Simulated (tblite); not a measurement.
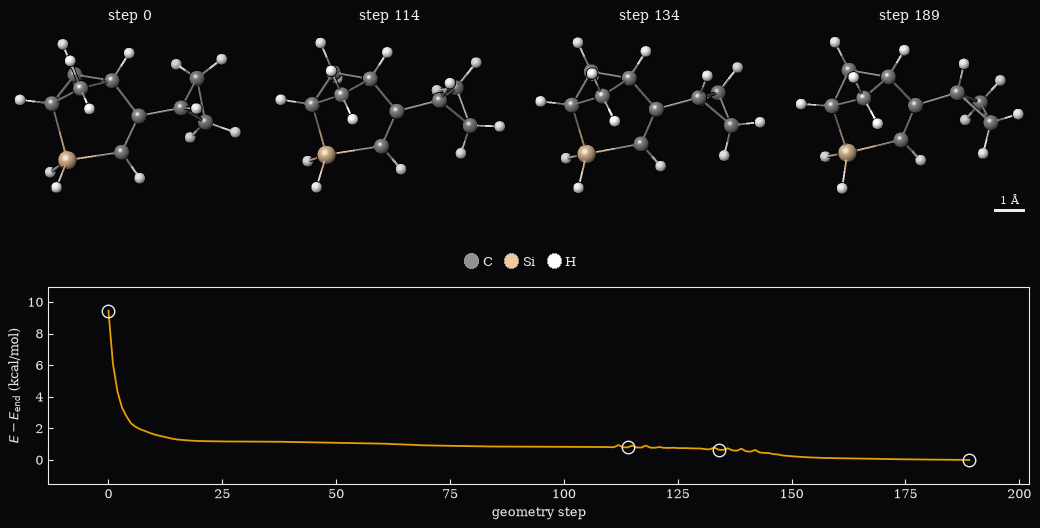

Frames of a relaxation of C9H14Si, marked on the history of the run. The picture is a ball-and-stick view, seen at a tilt.

Computed with GFN2-xTB geometry optimisation, gas phase in tblite. 

Q: Describe the path.

A: The atom that moves furthest after the best rigid fit is an H atom (1.99 Å). By element the largest moves are H 1.99 Å, C 1.00 Å, Si 0.41 Å. Among the contacts that change: C–Si 2.024 → 1.897 Å, C–C 1.574 → 1.540 Å, C–C 1.530 → 1.504 Å, C–C 1.454 → 1.479 Å. Among the angles between lasting bonds that change: Si–C–H 116.3° → 120.6°, Si–C–H 112.6° → 116.7°, C–C–C 115.6° → 111.9°. Among other motions, torsion angles change about C–C by about 85°. Over 189 geometry steps the energy falls by 9.45 kcal/mol. From step 0 to 114: H atoms move most (1.04 Å), energy −8.65 kcal/mol. From step 114 to 134: an H atom moves most (0.37 Å), energy −0.15 kcal/mol. From step 134 to 189: an H atom moves most (0.63 Å), energy −0.65 kcal/mol.

Time and hardware: the GFN2-xTB geometry optimisation behind this (24 atoms in its input) took 6.9 s of wall time on one thread of Intel Xeon at 2.5 GHz, with a peak memory of 0.18 GiB. The host was shared with other jobs.
